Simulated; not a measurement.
# C2H6FNOW (SMILES C[N]=[W]([CH3])(=[O])[F]): what the fields show

Input

```
crystal:
  periodic: [false, false, false]
  atoms:
    - {symbol: C, position_ang: [-1.460126, -1.561486, 0.679100]}
    - {symbol: N, position_ang: [-0.619648, -0.419518, 0.637230]}
    - {symbol: W, position_ang: [-0.084022, 1.129625, 0.049002]}
    - {symbol: C, position_ang: [1.801015, 0.682220, -0.793700]}
    - {symbol: O, position_ang: [-1.062811, 1.590885, -1.266890]}
    - {symbol: F, position_ang: [0.043916, 2.395297, 1.428656]}
    - {symbol: H, position_ang: [-2.219876, -1.534042, -0.109873]}
    - {symbol: H, position_ang: [-0.858809, -2.467000, 0.546996]}
    - {symbol: H, position_ang: [-1.960882, -1.634455, 1.649676]}
    - {symbol: H, position_ang: [2.471984, 0.315115, -0.011358]}
    - {symbol: H, position_ang: [1.726036, -0.084336, -1.566973]}
    - {symbol: H, position_ang: [2.223214, 1.587695, -1.241856]}
basis:
  gaussian: {orbitals: def2-TZVPP}
hamiltonian: {xc: pbe0, dispersion: d4}
output: {orbitals: {seedname: orbitals}}
```

Run with:

```sh
dft run in.yaml --threads 4 --pin off --events-out ev --progress --plain --max-ram 11315MiB
```

Geometry: PBE0-D4/def2-TZVP; core potentials replace the inner electrons of W.

Level of theory: RKS PBE0-D4/def2-TZVPP.

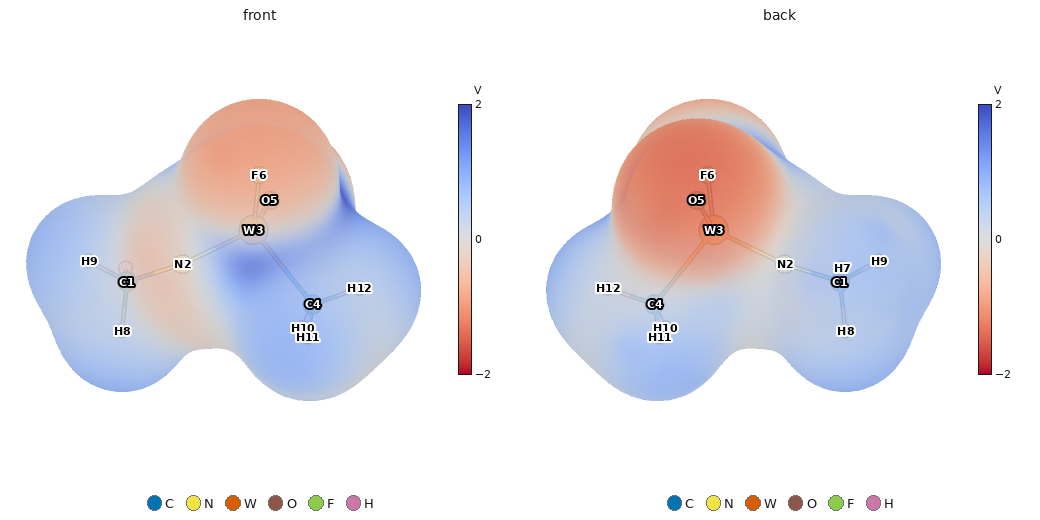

Figure 1. The electrostatic potential painted on the density surface at 0.001 e/bohr³, seen from the front and from behind; the colour scale runs from red (negative) to blue (positive).

> Where is the surface potential most negative and most positive?

The most negative region (about −1.3 V) lies over O5, the most positive (about +1.5 V) over W3. O5 is a likely acceptor of a hydrogen bond.

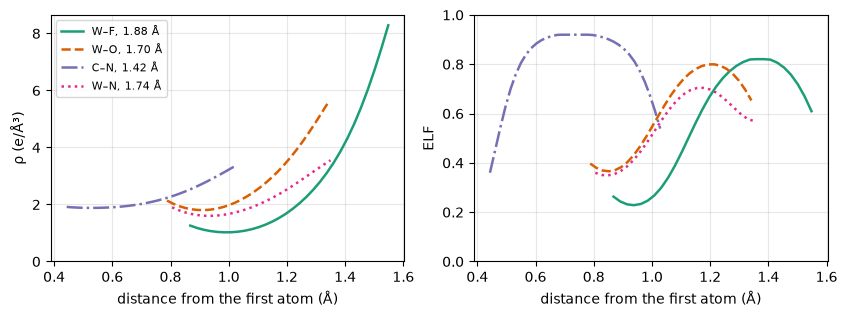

Figure 2. Electron density and electron localisation function along straight lines between neighbouring atoms. The curves leave out the atomic cores.

> Compare the contacts.

W–F (1.88 Å): the density is about 1.1 e/Å³ at the midpoint; the ELF peaks at about 0.80 in the valence shell of F, 0.5 Å from its nucleus, and drops to about 0.25 between the two atoms.
W–O (1.70 Å): ρ is about 1.9 e/Å³ halfway; the ELF peaks at about 0.80 in the valence shell of O, 0.5 Å from its nucleus, and drops to about 0.35 between the two atoms.
C–N (1.42 Å): ρ is about 2 e/Å³ halfway; the ELF peaks at about 0.90 between the atoms; localised, covalent bonding.
W–N (1.74 Å): ρ at the midpoint is about 1.7 e/Å³; the ELF peaks at about 0.70 in the valence shell of N, 0.6 Å from its nucleus, and drops to about 0.35 between the two atoms.

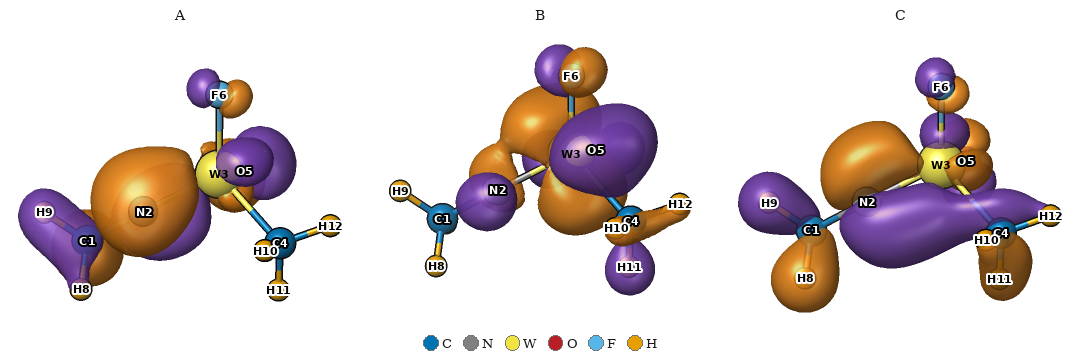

Figure 3. Three frontier orbitals at ±0.1 Å⁻³ᐟ² (orange and purple are the two phases), in no order.

> Order the three orbitals by energy and name them.

C is the HOMO−1 (−8.16 eV). Its weight (Hirshfeld) is mainly on N2 (about 40 %), W3 (about 25 %), C1 (about 10 %), C4 (about 5 %) and O5 (about 5 %). A is the HOMO (−7.69 eV). By Hirshfeld shares it lies mainly on N2 (about 45 %), O5 (about 15 %), W3 (about 15 %) and C1 (about 10 %). B is the LUMO (−1.70 eV). Its weight (Hirshfeld) is mainly on W3 (about 60 %), F6 (about 10 %), N2 (about 10 %), O5 (about 5 %) and C4 (about 5 %).

> What is the HOMO–LUMO gap?

5.99 eV between the orbital energies.

Timing: the PBE0-D4/def2-TZVPP single point behind this (12 atoms in its input) took 4.4 s of wall time on 4 threads of Arm Neoverse V2. The host was shared, so the time is rough. The program was a development build.
